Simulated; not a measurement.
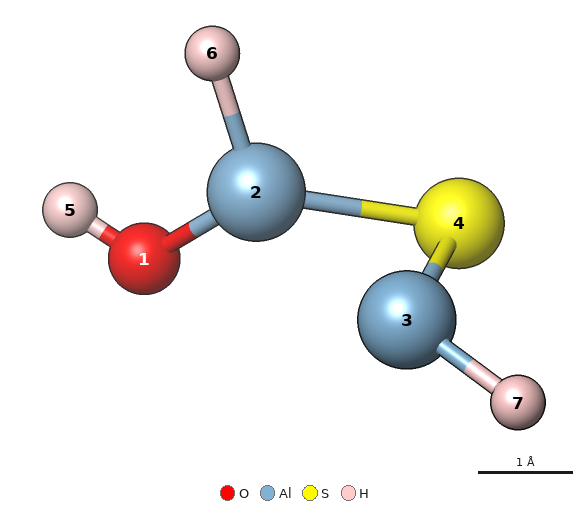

The atoms are numbered. The species has charge −1 and is a spin singlet. Computed geometry: PBE0-D4/def2-TZVPD optimisation. No frequency run is at hand to confirm it as a minimum.

Estimate the angles Al2–O1–H5, O1–Al2–S4, O1–Al2–H6, S4–Al2–H6, S4–Al3–H7, Al2–S4–Al3.

| angle | degrees |
| --- | --- |
| Al2–O1–H5 | 113.2 |
| O1–Al2–S4 | 116.9 |
| O1–Al2–H6 | 109.3 |
| S4–Al2–H6 | 118.6 |
| S4–Al3–H7 | 114.6 |
| Al2–S4–Al3 | 67.7 |

The PBE0-D4/def2-TZVPD run behind this (7 atoms in its input) took 50 s on 2 threads of Intel Xeon 6975P-C. The host was shared, so the time is rough. The program was a development build.
